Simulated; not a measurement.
## AlH2F3: molecular dynamics (part 1 of 3)

AlH2F3, computed with RKS PBE-D4/cc-pVDZ.

It belongs to a series of runs on one base structure; here: dynamics from the highest image of the converged band. Figures and captions count atoms from 1; the log counts them from 0 in places.

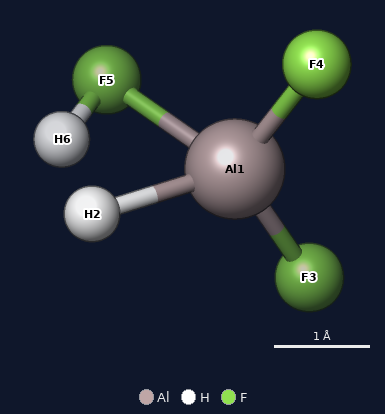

**Figure 1.** The starting structure (ball-and-stick view, seen at a tilt; atoms are numbered from 1 in the order of the input). Sticks mark near contacts. Bond lengths as drawn: Al–F 1.69 to 1.94 Å, Al–H 1.69 Å and F–H 1.09 Å.

Key numbers

| quantity | value |
| --- | --- |
| outcome | finished |
| mean temperature over the second half | 170 K |
| trajectory | 200 steps, 100 fs |
| ensemble | nve |
| temperature in the input | 100.0 K |
| time step | 0.5 fs |
| potential energy (last step) | −14772.6245 eV |
| mean-field energy (last step) | −14772.5561 eV |
| largest force (length of the vector) (last step) | 0.958 eV/Å |
| hardware | 1 thread of Arm Neoverse V1, 24 GiB of memory available, shared host |
| wall time | 5.2 min |
| peak memory | 0.12 GiB |

Notes

So short a trajectory is not equilibrated.

Input file
```yaml
crystal:
  periodic: [false, false, false]
  atoms:
    - { symbol: Al, position_ang: [0.012443, -0.149807, 0.018891] }
    - { symbol: H, position_ang: [0.019821, 0.070088, 1.69492] }
    - { symbol: F, position_ang: [1.480752, 0.159873, -0.765248] }
    - { symbol: F, position_ang: [-1.476614, 0.106293, -0.7452] }
    - { symbol: F, position_ang: [0.049963, -1.923059, 0.816517] }
    - { symbol: H, position_ang: [0.041433, -1.161889, 1.592118] }
basis:
  gaussian: { orbitals: cc-pVDZ }
hamiltonian:
  xc: pbe
  dispersion: d4
md:
  timestep: 0.5
  n_steps: 200
  ensemble: nve
  temperature: 100.0
  initial_velocities: maxwell_boltzmann
  seed: 5355
```

Run as:
```bash
dft run input.yaml --threads 1 --pin off --max-ram 2048MiB --backend cpu --events-out ev --progress --plain --runs-dir out
```

The program's output
```
Engine: dft, aarch64-unknown-linux-gnu
Functional definition: PBE
  parameter kappa = 0.804
  parameter beta = 0.06672455060314922
  exchange = pbe_x(kappa = kappa, mu = beta*pi^2/3)
  correlation = pbe_c(beta = beta)
777 factors; their error is unknown
mean field evaluation 1: about -14768.0063 eV, gradient 5.4e1 eV
mean field evaluation 2: about -14746.2893 eV, gradient 1.3e2 eV
mean field evaluation 4: about -14772.4933 eV, gradient 7.0e0 eV
mean field evaluation 8: about -14772.5722 eV, gradient 4.2e-2 eV
mean field evaluation 16: about -14772.5263 eV, gradient 2.0e-5 eV
mean field -14772.52633216 eV, -542.8803295289 hartree, gradient 2.0e-5 eV, S^2 0.000000; 0 other end points of the search recorded, 0 dependent functions left out
the calculation of the forces begins
reference -14772.52637702 eV, -542.8803311774 hartree; 21, 21 occupied and 49, 49 virtual orbitals, 777 factors
md step     0: t =     0.00 fs  T =   100.0 K  F+E_penalty+E_count = -14772.59745917 eV  E_kin = 0.051704 eV  conserved = -14772.54575517 eV  (24 SCF iters)
these checks for a lower state are left out or cut short: starts, cluster_reference, orbital_swaps, neighbouring_geometries, increment
777 factors; their error is unknown
mean field -14772.52595767 eV, -542.8803157667 hartree, gradient 1.0e-5 eV, S^2 0.000000; 0 other end points of the search recorded, 0 dependent functions left out
the calculation of the forces begins
reference -14772.52600253 eV, -542.8803174152 hartree; 21, 21 occupied and 49, 49 virtual orbitals, 777 factors
md step     1: t =     0.50 fs  T =    99.3 K  F+E_penalty+E_count = -14772.59708602 eV  E_kin = 0.051332 eV  conserved = -14772.54575446 eV  (29 SCF iters)
[... from here on the SCF iterations and repeated set-up lines of each step are left out, up to the last step ...]
md step     2: t =     1.00 fs  T =    97.1 K  F+E_penalty+E_count = -14772.59597471 eV  E_kin = 0.050223 eV  conserved = -14772.54575180 eV  (29 SCF iters)
md step     3: t =     1.50 fs  T =    93.7 K  F+E_penalty+E_count = -14772.59416831 eV  E_kin = 0.048421 eV  conserved = -14772.54574740 eV  (29 SCF iters)
md step     4: t =     2.00 fs  T =    89.0 K  F+E_penalty+E_count = -14772.59173781 eV  E_kin = 0.045996 eV  conserved = -14772.54574143 eV  (29 SCF iters)
md step     5: t =     2.50 fs  T =    83.3 K  F+E_penalty+E_count = -14772.58877859 eV  E_kin = 0.043044 eV  conserved = -14772.54573456 eV  (29 SCF iters)
md step     6: t =     3.00 fs  T =    76.7 K  F+E_penalty+E_count = -14772.58540411 eV  E_kin = 0.039677 eV  conserved = -14772.54572663 eV  (29 SCF iters)
md step     7: t =     3.50 fs  T =    69.7 K  F+E_penalty+E_count = -14772.58174182 eV  E_kin = 0.036024 eV  conserved = -14772.54571824 eV  (29 SCF iters)
md step     8: t =     4.00 fs  T =    62.3 K  F+E_penalty+E_count = -14772.57792612 eV  E_kin = 0.032216 eV  conserved = -14772.54570978 eV  (28 SCF iters)
md step     9: t =     4.50 fs  T =    54.9 K  F+E_penalty+E_count = -14772.57409267 eV  E_kin = 0.028391 eV  conserved = -14772.54570171 eV  (29 SCF iters)
md step    10: t =     5.00 fs  T =    47.7 K  F+E_penalty+E_count = -14772.57037210 eV  E_kin = 0.024678 eV  conserved = -14772.54569417 eV  (28 SCF iters)
md step    11: t =     5.50 fs  T =    41.0 K  F+E_penalty+E_count = -14772.56688530 eV  E_kin = 0.021198 eV  conserved = -14772.54568745 eV  (20 SCF iters)
md step    12: t =     6.00 fs  T =    34.9 K  F+E_penalty+E_count = -14772.56373876 eV  E_kin = 0.018057 eV  conserved = -14772.54568195 eV  (21 SCF iters)
md step    13: t =     6.50 fs  T =    29.7 K  F+E_penalty+E_count = -14772.56102062 eV  E_kin = 0.015343 eV  conserved = -14772.54567773 eV  (21 SCF iters)
md step    14: t =     7.00 fs  T =    25.4 K  F+E_penalty+E_count = -14772.55879844 eV  E_kin = 0.013124 eV  conserved = -14772.54567490 eV  (22 SCF iters)
md step    15: t =     7.50 fs  T =    22.1 K  F+E_penalty+E_count = -14772.55711776 eV  E_kin = 0.011444 eV  conserved = -14772.54567345 eV  (22 SCF iters)
md step    16: t =     8.00 fs  T =    20.0 K  F+E_penalty+E_count = -14772.55600197 eV  E_kin = 0.010329 eV  conserved = -14772.54567334 eV  (22 SCF iters)
md step    17: t =     8.50 fs  T =    18.9 K  F+E_penalty+E_count = -14772.55545317 eV  E_kin = 0.009779 eV  conserved = -14772.54567444 eV  (22 SCF iters)
md step    18: t =     9.00 fs  T =    18.9 K  F+E_penalty+E_count = -14772.55545417 eV  E_kin = 0.009778 eV  conserved = -14772.54567658 eV  (25 SCF iters)
md step    19: t =     9.50 fs  T =    19.9 K  F+E_penalty+E_count = -14772.55597115 eV  E_kin = 0.010292 eV  conserved = -14772.54567956 eV  (22 SCF iters)
md step    20: t =    10.00 fs  T =    21.8 K  F+E_penalty+E_count = -14772.55695701 eV  E_kin = 0.011274 eV  conserved = -14772.54568315 eV  (21 SCF iters)
md step    21: t =    10.50 fs  T =    24.5 K  F+E_penalty+E_count = -14772.55835479 eV  E_kin = 0.012668 eV  conserved = -14772.54568715 eV  (21 SCF iters)
md step    22: t =    11.00 fs  T =    27.9 K  F+E_penalty+E_count = -14772.56010108 eV  E_kin = 0.014410 eV  conserved = -14772.54569135 eV  (21 SCF iters)
md step    23: t =    11.50 fs  T =    31.8 K  F+E_penalty+E_count = -14772.56212912 eV  E_kin = 0.016434 eV  conserved = -14772.54569559 eV  (21 SCF iters)
md step    24: t =    12.00 fs  T =    36.1 K  F+E_penalty+E_count = -14772.56437125 eV  E_kin = 0.018671 eV  conserved = -14772.54569977 eV  (21 SCF iters)
md step    25: t =    12.50 fs  T =    40.7 K  F+E_penalty+E_count = -14772.56676072 eV  E_kin = 0.021057 eV  conserved = -14772.54570382 eV  (21 SCF iters)
md step    26: t =    13.00 fs  T =    45.5 K  F+E_penalty+E_count = -14772.56923273 eV  E_kin = 0.023525 eV  conserved = -14772.54570768 eV  (29 SCF iters)
md step    27: t =    13.50 fs  T =    50.3 K  F+E_penalty+E_count = -14772.57172492 eV  E_kin = 0.026014 eV  conserved = -14772.54571129 eV  (29 SCF iters)
md step    28: t =    14.00 fs  T =    55.0 K  F+E_penalty+E_count = -14772.57417778 eV  E_kin = 0.028463 eV  conserved = -14772.54571483 eV  (29 SCF iters)
md step    29: t =    14.50 fs  T =    59.6 K  F+E_penalty+E_count = -14772.57653399 eV  E_kin = 0.030816 eV  conserved = -14772.54571820 eV  (29 SCF iters)
md step    30: t =    15.00 fs  T =    63.9 K  F+E_penalty+E_count = -14772.57873890 eV  E_kin = 0.033018 eV  conserved = -14772.54572138 eV  (29 SCF iters)
md step    31: t =    15.50 fs  T =    67.7 K  F+E_penalty+E_count = -14772.58074071 eV  E_kin = 0.035016 eV  conserved = -14772.54572432 eV  (29 SCF iters)
md step    32: t =    16.00 fs  T =    71.1 K  F+E_penalty+E_count = -14772.58249118 eV  E_kin = 0.036764 eV  conserved = -14772.54572695 eV  (29 SCF iters)
md step    33: t =    16.50 fs  T =    73.9 K  F+E_penalty+E_count = -14772.58394675 eV  E_kin = 0.038218 eV  conserved = -14772.54572918 eV  (29 SCF iters)
md step    34: t =    17.00 fs  T =    76.1 K  F+E_penalty+E_count = -14772.58506974 eV  E_kin = 0.039339 eV  conserved = -14772.54573069 eV  (29 SCF iters)
md step    35: t =    17.50 fs  T =    77.6 K  F+E_penalty+E_count = -14772.58583074 eV  E_kin = 0.040099 eV  conserved = -14772.54573182 eV  (29 SCF iters)
md step    36: t =    18.00 fs  T =    78.3 K  F+E_penalty+E_count = -14772.58620882 eV  E_kin = 0.040477 eV  conserved = -14772.54573223 eV  (29 SCF iters)
md step    37: t =    18.50 fs  T =    78.3 K  F+E_penalty+E_count = -14772.58619385 eV  E_kin = 0.040462 eV  conserved = -14772.54573196 eV  (29 SCF iters)
md step    38: t =    19.00 fs  T =    77.5 K  F+E_penalty+E_count = -14772.58578695 eV  E_kin = 0.040056 eV  conserved = -14772.54573091 eV  (26 SCF iters)
md step    39: t =    19.50 fs  T =    76.0 K  F+E_penalty+E_count = -14772.58500124 eV  E_kin = 0.039272 eV  conserved = -14772.54572912 eV  (29 SCF iters)
md step    40: t =    20.00 fs  T =    73.8 K  F+E_penalty+E_count = -14772.58386171 eV  E_kin = 0.038135 eV  conserved = -14772.54572662 eV  (29 SCF iters)
md step    41: t =    20.50 fs  T =    70.9 K  F+E_penalty+E_count = -14772.58240487 eV  E_kin = 0.036681 eV  conserved = -14772.54572347 eV  (29 SCF iters)
md step    42: t =    21.00 fs  T =    67.6 K  F+E_penalty+E_count = -14772.58067771 eV  E_kin = 0.034958 eV  conserved = -14772.54571974 eV  (30 SCF iters)
md step    43: t =    21.50 fs  T =    63.9 K  F+E_penalty+E_count = -14772.57873650 eV  E_kin = 0.033021 eV  conserved = -14772.54571554 eV  (30 SCF iters)
md step    44: t =    22.00 fs  T =    59.8 K  F+E_penalty+E_count = -14772.57664511 eV  E_kin = 0.030934 eV  conserved = -14772.54571127 eV  (30 SCF iters)
md step    45: t =    22.50 fs  T =    55.6 K  F+E_penalty+E_count = -14772.57447187 eV  E_kin = 0.028765 eV  conserved = -14772.54570664 eV  (30 SCF iters)
md step    46: t =    23.00 fs  T =    51.4 K  F+E_penalty+E_count = -14772.57228821 eV  E_kin = 0.026586 eV  conserved = -14772.54570206 eV  (30 SCF iters)
md step    47: t =    23.50 fs  T =    47.3 K  F+E_penalty+E_count = -14772.57016477 eV  E_kin = 0.024467 eV  conserved = -14772.54569775 eV  (30 SCF iters)
md step    48: t =    24.00 fs  T =    43.5 K  F+E_penalty+E_count = -14772.56816837 eV  E_kin = 0.022474 eV  conserved = -14772.54569397 eV  (30 SCF iters)
md step    49: t =    24.50 fs  T =    40.0 K  F+E_penalty+E_count = -14772.56635843 eV  E_kin = 0.020668 eV  conserved = -14772.54569079 eV  (30 SCF iters)
md step    50: t =    25.00 fs  T =    36.9 K  F+E_penalty+E_count = -14772.56478424 eV  E_kin = 0.019096 eV  conserved = -14772.54568845 eV  (30 SCF iters)
md step    51: t =    25.50 fs  T =    34.4 K  F+E_penalty+E_count = -14772.56348210 eV  E_kin = 0.017795 eV  conserved = -14772.54568704 eV  (30 SCF iters)
md step    52: t =    26.00 fs  T =    32.5 K  F+E_penalty+E_count = -14772.56247356 eV  E_kin = 0.016787 eV  conserved = -14772.54568663 eV  (30 SCF iters)
md step    53: t =    26.50 fs  T =    31.1 K  F+E_penalty+E_count = -14772.56176472 eV  E_kin = 0.016078 eV  conserved = -14772.54568719 eV  (30 SCF iters)
md step    54: t =    27.00 fs  T =    30.3 K  F+E_penalty+E_count = -14772.56134666 eV  E_kin = 0.015658 eV  conserved = -14772.54568859 eV  (29 SCF iters)
md step    55: t =    27.50 fs  T =    30.0 K  F+E_penalty+E_count = -14772.56119728 eV  E_kin = 0.015507 eV  conserved = -14772.54569065 eV  (30 SCF iters)
md step    56: t =    28.00 fs  T =    30.2 K  F+E_penalty+E_count = -14772.56128422 eV  E_kin = 0.015591 eV  conserved = -14772.54569316 eV  (25 SCF iters)
md step    57: t =    28.50 fs  T =    30.7 K  F+E_penalty+E_count = -14772.56156851 eV  E_kin = 0.015873 eV  conserved = -14772.54569579 eV  (30 SCF iters)
md step    58: t =    29.00 fs  T =    31.5 K  F+E_penalty+E_count = -14772.56200903 eV  E_kin = 0.016311 eV  conserved = -14772.54569830 eV  (29 SCF iters)
md step    59: t =    29.50 fs  T =    32.6 K  F+E_penalty+E_count = -14772.56256655 eV  E_kin = 0.016866 eV  conserved = -14772.54570046 eV  (29 SCF iters)
md step    60: t =    30.00 fs  T =    33.9 K  F+E_penalty+E_count = -14772.56320723 eV  E_kin = 0.017505 eV  conserved = -14772.54570202 eV  (22 SCF iters)
md step    61: t =    30.50 fs  T =    35.2 K  F+E_penalty+E_count = -14772.56390560 eV  E_kin = 0.018203 eV  conserved = -14772.54570308 eV  (21 SCF iters)
md step    62: t =    31.00 fs  T =    36.6 K  F+E_penalty+E_count = -14772.56464518 eV  E_kin = 0.018942 eV  conserved = -14772.54570351 eV  (21 SCF iters)
md step    63: t =    31.50 fs  T =    38.1 K  F+E_penalty+E_count = -14772.56541871 eV  E_kin = 0.019715 eV  conserved = -14772.54570325 eV  (21 SCF iters)
md step    64: t =    32.00 fs  T =    39.7 K  F+E_penalty+E_count = -14772.56622736 eV  E_kin = 0.020525 eV  conserved = -14772.54570284 eV  (22 SCF iters)
md step    65: t =    32.50 fs  T =    41.3 K  F+E_penalty+E_count = -14772.56707737 eV  E_kin = 0.021375 eV  conserved = -14772.54570223 eV  (22 SCF iters)
md step    66: t =    33.00 fs  T =    43.1 K  F+E_penalty+E_count = -14772.56797850 eV  E_kin = 0.022277 eV  conserved = -14772.54570185 eV  (22 SCF iters)
md step    67: t =    33.50 fs  T =    44.9 K  F+E_penalty+E_count = -14772.56894011 eV  E_kin = 0.023239 eV  conserved = -14772.54570135 eV  (22 SCF iters)
md step    68: t =    34.00 fs  T =    46.9 K  F+E_penalty+E_count = -14772.56997021 eV  E_kin = 0.024269 eV  conserved = -14772.54570111 eV  (22 SCF iters)
md step    69: t =    34.50 fs  T =    49.1 K  F+E_penalty+E_count = -14772.57107242 eV  E_kin = 0.025371 eV  conserved = -14772.54570124 eV  (21 SCF iters)
md step    70: t =    35.00 fs  T =    51.3 K  F+E_penalty+E_count = -14772.57224468 eV  E_kin = 0.026543 eV  conserved = -14772.54570178 eV  (21 SCF iters)
md step    71: t =    35.50 fs  T =    53.7 K  F+E_penalty+E_count = -14772.57347826 eV  E_kin = 0.027775 eV  conserved = -14772.54570280 eV  (21 SCF iters)
md step    72: t =    36.00 fs  T =    56.2 K  F+E_penalty+E_count = -14772.57475719 eV  E_kin = 0.029053 eV  conserved = -14772.54570427 eV  (21 SCF iters)
md step    73: t =    36.50 fs  T =    58.7 K  F+E_penalty+E_count = -14772.57605822 eV  E_kin = 0.030352 eV  conserved = -14772.54570608 eV  (21 SCF iters)
md step    74: t =    37.00 fs  T =    61.2 K  F+E_penalty+E_count = -14772.57735183 eV  E_kin = 0.031644 eV  conserved = -14772.54570829 eV  (21 SCF iters)
md step    75: t =    37.50 fs  T =    63.6 K  F+E_penalty+E_count = -14772.57860315 eV  E_kin = 0.032892 eV  conserved = -14772.54571068 eV  (21 SCF iters)
md step    76: t =    38.00 fs  T =    65.9 K  F+E_penalty+E_count = -14772.57977444 eV  E_kin = 0.034061 eV  conserved = -14772.54571309 eV  (20 SCF iters)
md step    77: t =    38.50 fs  T =    67.9 K  F+E_penalty+E_count = -14772.58082779 eV  E_kin = 0.035112 eV  conserved = -14772.54571529 eV  (22 SCF iters)
md step    78: t =    39.00 fs  T =    69.6 K  F+E_penalty+E_count = -14772.58172827 eV  E_kin = 0.036011 eV  conserved = -14772.54571687 eV  (22 SCF iters)
md step    79: t =    39.50 fs  T =    71.0 K  F+E_penalty+E_count = -14772.58244821 eV  E_kin = 0.036730 eV  conserved = -14772.54571804 eV  (25 SCF iters)
md step    80: t =    40.00 fs  T =    72.0 K  F+E_penalty+E_count = -14772.58296930 eV  E_kin = 0.037251 eV  conserved = -14772.54571839 eV  (22 SCF iters)
md step    81: t =    40.50 fs  T =    72.7 K  F+E_penalty+E_count = -14772.58328619 eV  E_kin = 0.037568 eV  conserved = -14772.54571783 eV  (22 SCF iters)
md step    82: t =    41.00 fs  T =    72.9 K  F+E_penalty+E_count = -14772.58340799 eV  E_kin = 0.037692 eV  conserved = -14772.54571633 eV  (22 SCF iters)
md step    83: t =    41.50 fs  T =    72.8 K  F+E_penalty+E_count = -14772.58335879 eV  E_kin = 0.037645 eV  conserved = -14772.54571396 eV  (22 SCF iters)
md step    84: t =    42.00 fs  T =    72.5 K  F+E_penalty+E_count = -14772.58317682 eV  E_kin = 0.037466 eV  conserved = -14772.54571109 eV  (22 SCF iters)
md step    85: t =    42.50 fs  T =    72.0 K  F+E_penalty+E_count = -14772.58291118 eV  E_kin = 0.037204 eV  conserved = -14772.54570763 eV  (22 SCF iters)
md step    86: t =    43.00 fs  T =    71.4 K  F+E_penalty+E_count = -14772.58261886 eV  E_kin = 0.036915 eV  conserved = -14772.54570390 eV  (22 SCF iters)
md step    87: t =    43.50 fs  T =    70.9 K  F+E_penalty+E_count = -14772.58235968 eV  E_kin = 0.036659 eV  conserved = -14772.54570033 eV  (21 SCF iters)
md step    88: t =    44.00 fs  T =    70.6 K  F+E_penalty+E_count = -14772.58219090 eV  E_kin = 0.036494 eV  conserved = -14772.54569722 eV  (21 SCF iters)
md step    89: t =    44.50 fs  T =    70.5 K  F+E_penalty+E_count = -14772.58216226 eV  E_kin = 0.036467 eV  conserved = -14772.54569483 eV  (22 SCF iters)
md step    90: t =    45.00 fs  T =    70.8 K  F+E_penalty+E_count = -14772.58231204 eV  E_kin = 0.036619 eV  conserved = -14772.54569332 eV  (22 SCF iters)
md step    91: t =    45.50 fs  T =    71.5 K  F+E_penalty+E_count = -14772.58266440 eV  E_kin = 0.036972 eV  conserved = -14772.54569275 eV  (22 SCF iters)
md step    92: t =    46.00 fs  T =    72.6 K  F+E_penalty+E_count = -14772.58322861 eV  E_kin = 0.037536 eV  conserved = -14772.54569303 eV  (22 SCF iters)
md step    93: t =    46.50 fs  T =    74.1 K  F+E_penalty+E_count = -14772.58400010 eV  E_kin = 0.038306 eV  conserved = -14772.54569403 eV  (22 SCF iters)
md step    94: t =    47.00 fs  T =    75.9 K  F+E_penalty+E_count = -14772.58496298 eV  E_kin = 0.039267 eV  conserved = -14772.54569551 eV  (21 SCF iters)
md step    95: t =    47.50 fs  T =    78.1 K  F+E_penalty+E_count = -14772.58609360 eV  E_kin = 0.040396 eV  conserved = -14772.54569722 eV  (22 SCF iters)
md step    96: t =    48.00 fs  T =    80.6 K  F+E_penalty+E_count = -14772.58736443 eV  E_kin = 0.041665 eV  conserved = -14772.54569895 eV  (22 SCF iters)
md step    97: t =    48.50 fs  T =    83.3 K  F+E_penalty+E_count = -14772.58874762 eV  E_kin = 0.043047 eV  conserved = -14772.54570053 eV  (22 SCF iters)
md step    98: t =    49.00 fs  T =    86.1 K  F+E_penalty+E_count = -14772.59021768 eV  E_kin = 0.044516 eV  conserved = -14772.54570175 eV  (22 SCF iters)
md step    99: t =    49.50 fs  T =    89.1 K  F+E_penalty+E_count = -14772.59175347 eV  E_kin = 0.046051 eV  conserved = -14772.54570279 eV  (22 SCF iters)
md step   100: t =    50.00 fs  T =    92.1 K  F+E_penalty+E_count = -14772.59333813 eV  E_kin = 0.047635 eV  conserved = -14772.54570356 eV  (22 SCF iters)
md step   101: t =    50.50 fs  T =    95.3 K  F+E_penalty+E_count = -14772.59495898 eV  E_kin = 0.049255 eV  conserved = -14772.54570417 eV  (21 SCF iters)
md step   102: t =    51.00 fs  T =    98.4 K  F+E_penalty+E_count = -14772.59660618 eV  E_kin = 0.050902 eV  conserved = -14772.54570467 eV  (25 SCF iters)
md step   103: t =    51.50 fs  T =   101.7 K  F+E_penalty+E_count = -14772.59827146 eV  E_kin = 0.052566 eV  conserved = -14772.54570515 eV  (21 SCF iters)
md step   104: t =    52.00 fs  T =   104.9 K  F+E_penalty+E_count = -14772.59994686 eV  E_kin = 0.054241 eV  conserved = -14772.54570568 eV  (20 SCF iters)
md step   105: t =    52.50 fs  T =   108.1 K  F+E_penalty+E_count = -14772.60162385 eV  E_kin = 0.055918 eV  conserved = -14772.54570626 eV  (21 SCF iters)
```
